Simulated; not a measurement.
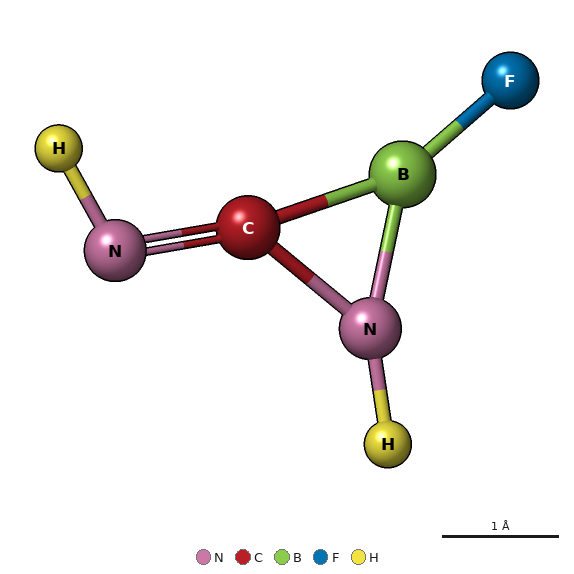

The structure as it stands in the input.

Input:

```yaml
crystal:
  periodic: [false, false, false]
  atoms:
    - {symbol: N, position_ang: [-0.818689, -0.082779, 1.491552]}
    - {symbol: C, position_ang: [-0.292286, 0.037947, 0.360580]}
    - {symbol: N, position_ang: [0.879481, -0.506765, -0.214890]}
    - {symbol: B, position_ang: [0.171646, 0.321020, -1.056728]}
    - {symbol: F, position_ang: [0.176767, 0.823278, -2.262361]}
    - {symbol: H, position_ang: [-1.671966, 0.466363, 1.546366]}
    - {symbol: H, position_ang: [1.616249, -1.127063, 0.089682]}
basis:
  gaussian: {orbitals: "6-31G*"}
magnetization: {spin_polarized: true, initial_magnetization: 0}
hamiltonian: {xc: {name: revPBE}}
md: {timestep: 2 fs, n_steps: 20, ensemble: nve, temperature: 1500, initial_velocities: maxwell_boltzmann, seed: 295}
```

Command:

```sh
dft run in.yaml --threads 2 --pin off --events-out ev --progress --plain --max-ram 4352MiB
```

What the program printed (its end):

```
mean field -7440.02656022 eV, -273.4159330570 hartree, gradient 3.8e-5 eV, S^2 0.000000; 1 other end points of the search recorded, 0 dependent functions left out
the calculation of the forces begins
reference -7440.02658529 eV, -273.4159339781 hartree; 18, 18 occupied and 61, 61 virtual orbitals, 872 factors
md step    20: t =    40.00 fs  T =   639.5 K  F+E_penalty+E_count = -7440.02656022 eV  E_kin = 0.413335 eV  conserved = -7439.61322522 eV  (34 SCF iters)
Total energy: -7440.02658529 eV, -273.4159339781 hartree
Atom 0 at    -0.761480     0.091453     1.529840 Å, force     1.740470    -1.821928    -1.407079 eV/Å
Atom 1 at    -0.360559    -0.206418     0.319158 Å, force    -1.110957     1.965769     1.807446 eV/Å
Atom 2 at     0.893436    -0.468922    -0.231766 Å, force     2.233416    -2.254017    -0.139351 eV/Å
Atom 3 at     0.001390     0.125218    -1.155029 Å, force     1.251819     0.534675     0.494262 eV/Å
Atom 4 at     0.254651     0.926448    -2.190509 Å, force    -0.747212    -0.345362    -0.458646 eV/Å
Atom 5 at    -1.703156     0.407481     1.463130 Å, force    -1.518779     0.609429     0.001288 eV/Å
Atom 6 at     1.830004    -0.948054     0.068902 Å, force    -1.848756     1.311433    -0.297920 eV/Å
Dipole moment:     0.131637    -0.179539    -0.324199 e Å
```

Self-consistency was reached.

Run time: the run behind this (7 atoms in its input) took 36 s on 2 threads of Arm Neoverse V1. The host was shared, and the program was a development build.
